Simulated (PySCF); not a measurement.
# MP2/ma-def2-TZVP run of C2H5Br (bromoethane)

Aim: the vertical ionisation energy of C2H5Br (bromoethane) at MP2/ma-def2-TZVP, from 2 runs. The job is set up through a Python script.

The results are computed with PySCF 2.14.0.

### Step 1. Starting point

C2H5Br: 8 atoms, total charge 0, spin state singlet. As SMILES, `CCBr`. The coordinates come from a PBE0-D4/def2-TZVP relaxation.

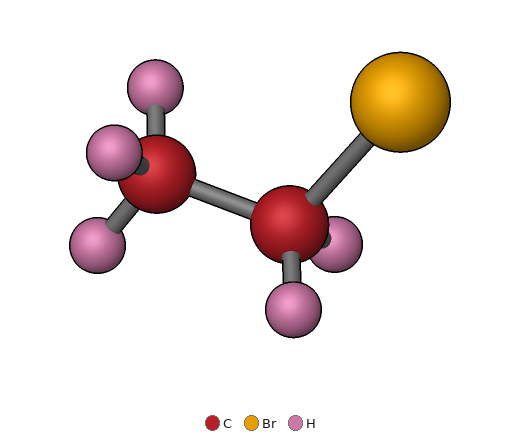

The structure, seen from a chosen angle (carbon red, bromine amber, hydrogen pink).

### Step 2. The energy at MP2/ma-def2-TZVP

Input file calc.py:

```python
from pyscf import gto, scf, mp

system = gto.M(
    atom=[
    ('C', (-0.429100, 0.590100, -0.328800)),
    ('C', (0.243000, -0.639200, 0.222500)),
    ('Br', (1.994500, -0.223400, 0.972400)),
    ('H', (-1.406200, 0.316400, -0.739300)),
    ('H', (0.162900, 1.040400, -1.126700)),
    ('H', (-0.582800, 1.339300, 0.449000)),
    ('H', (0.428800, -1.390300, -0.542500)),
    ('H', (-0.318900, -1.090600, 1.037600)),
],
    max_memory=1860,
    verbose=3,
    basis='ma-def2-tzvp',
)

myscf = scf.RHF(system)
myscf.conv_tol = 1e-10
myscf.kernel()
if not myscf.converged:
    myscf = myscf.newton().run(myscf.mo_coeff, myscf.mo_occ)

pt = mp.MP2(myscf, frozen=11).run()
energy = pt.e_tot
print(f'total energy: {energy:.8f} hartree')
```

The run is started by

```bash
OMP_NUM_THREADS=1 python calc.py
```

The log of the run:

```text
converged SCF energy = -2651.0964774082
E(RMP2) = -2651.71715007877  E_corr = -0.620672670567892
E(SCS-RMP2) = -2651.70239118419  E_corr = -0.605913775989484
total energy: -2651.71715008 hartree
```

It took 11 s on 1 thread of Arm Neoverse V1, shared host; peak memory 0.81 GiB.

### Step 3. The doublet cation, same level

Input file run.py:

```python
from pyscf import gto, mp

molecule = gto.M(
    atom='''
C   -0.429100   0.590100  -0.328800
C    0.243000  -0.639200   0.222500
Br   1.994500  -0.223400   0.972400
H   -1.406200   0.316400  -0.739300
H    0.162900   1.040400  -1.126700
H   -0.582800   1.339300   0.449000
H    0.428800  -1.390300  -0.542500
H   -0.318900  -1.090600   1.037600
''',
    verbose=3,
    spin=1,
    charge=1,
    max_memory=1860,
    basis='ma-def2-tzvp',
)

hf = molecule.UHF()
hf.conv_tol = 1e-10
hf.kernel()
if not hf.converged:
    hf = hf.newton().run(hf.mo_coeff, hf.mo_occ)

pt = mp.MP2(hf, frozen=11).run()
energy = pt.e_tot
print('E = %.10f Eh' % energy)
```

The run is started by

```bash
OMP_NUM_THREADS=1 python run.py
```

The log of the run:

```text
converged SCF energy = -2650.75160142899  <S^2> = 0.76109202  2S+1 = 2.0110614
E(UMP2) = -2651.33159113991  E_corr = -0.57998971091794
E(SCS-UMP2) = -2651.31951745461  E_corr = -0.567916025619136
E = -2651.3315911399 Eh
```

It took 48 s on 1 thread of Arm Neoverse V1, shared host; peak memory 1.2 GiB.

### Step 4. Results

Level: MP2/ma-def2-TZVP, 11 core orbitals frozen.

| quantity | value |
| --- | --- |
| singlet C2H5Br: total energy | -2651.71715 Eh |
| singlet C2H5Br: dipole moment (Hartree–Fock density) | 2.43 D |
| singlet C2H5Br: HOMO energy (Hartree–Fock orbitals) | -10.81 eV |
| singlet C2H5Br: LUMO energy (Hartree–Fock orbitals) | 1.36 eV |
| singlet C2H5Br: HOMO–LUMO gap (Hartree–Fock orbitals) | 12.17 eV |
| singlet C2H5Br: correlation energy (11 core orbitals frozen) | -620.7 mEh |
| doublet cation: total energy | -2651.33159 Eh |
| doublet cation: HOMO energy (Hartree–Fock orbitals) (highest over α and β) | -18.53 eV |
| doublet cation: LUMO energy (Hartree–Fock orbitals) (lowest over α and β) | -8.07 eV |
| doublet cation: correlation energy (11 core orbitals frozen) | -580.0 mEh |
| doublet cation: ⟨S²⟩ of the reference determinant | 0.761 |
| vertical ionisation energy (to the doublet cation) | 10.492 eV |

**Reading.** The vertical ionisation energy comes to 10.49 eV (242 kcal/mol). Mulliken charges (doublet cation) of the mean-field density run from -0.34 on C1 to +0.59 on Br3; they depend strongly on the basis.
